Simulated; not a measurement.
# Layer-resolved density of states of Cu(511)

The density of states of Cu(511), projected onto the atoms of each layer (PBE-D3(BJ), 24 × 10 k-points in the plane). Symbols along the top name the layers, the dashed line is the Fermi level. The brightest or darkest 1 % of values share one colour.

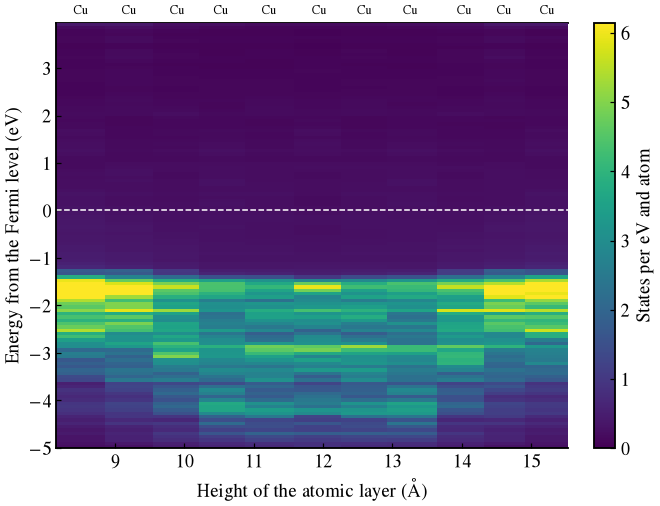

Within 1 eV of the Fermi level the lowest layer holds 0.32 states per eV and atom, the topmost 0.31 and the middle one 0.23. Near the lower face the layers keep the bulk's spacing, near the upper one they are relaxed.

Unless a measurement is named, the values are calculated.

Cost of the run (SCF and DOS, PBE-D3(BJ), Cu, 11 atoms, k-mesh 24×10×1, cutoff 420 eV): 7.3 min of wall time on 4 threads of Arm Neoverse V1, shared host.
